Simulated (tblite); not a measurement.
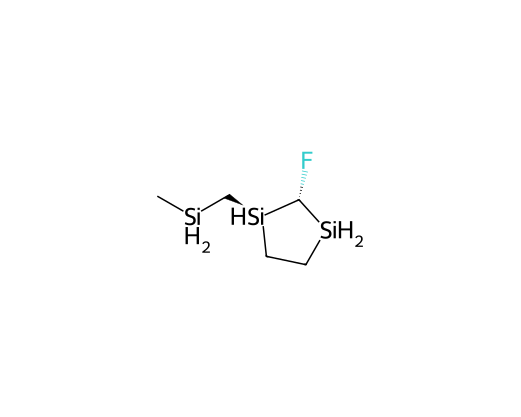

Structural formula above. Computed geometry: GFN2-xTB optimisation. A GFN2-xTB frequency run at this geometry shows a minimum.

What does the molecule look like in three dimensions?

The molecule is C5H15FSi3. SMILES: `C[SiH2]C[Si@@H]1CC[SiH2][C@H]1F`. Independent rings (smallest set): 1 of 5 members. Among its groups: C–F bond, Si–H bond. This geometry has C1 symmetry. Coordination: 5 C tetrahedral; 3 Si tetrahedral.

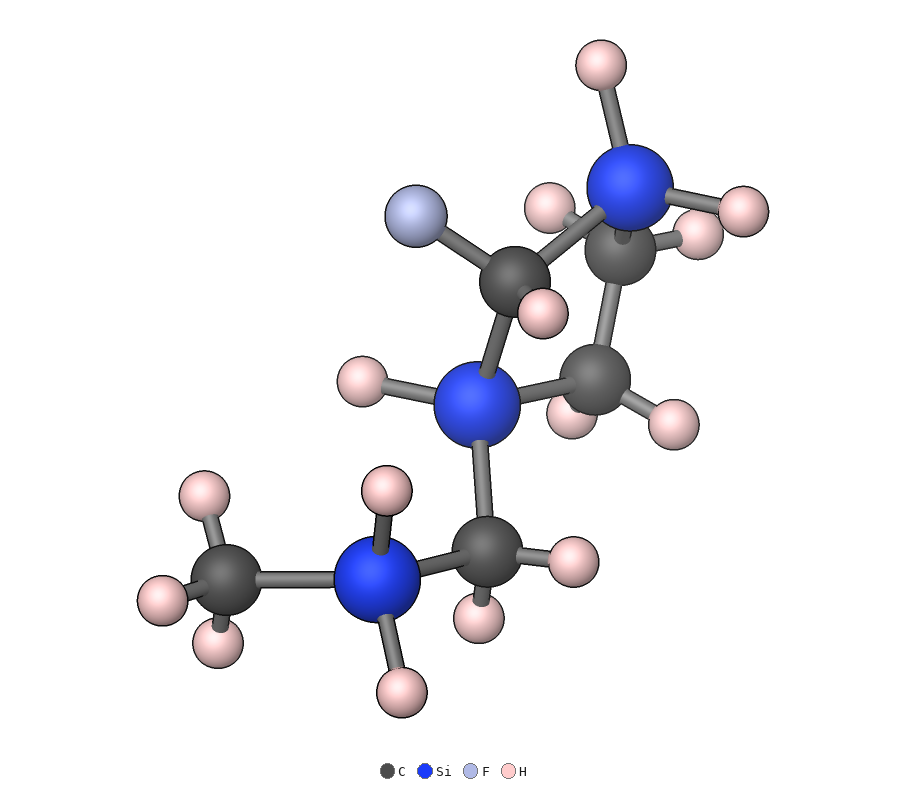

Run time: the GFN2-xTB harmonic vibrations run behind this (24 atoms in its input) took 2.9 s (wall time) on one thread of Arm Neoverse N1, with a peak memory of 0.19 GiB. The host was shared with other jobs, which can slow a run.
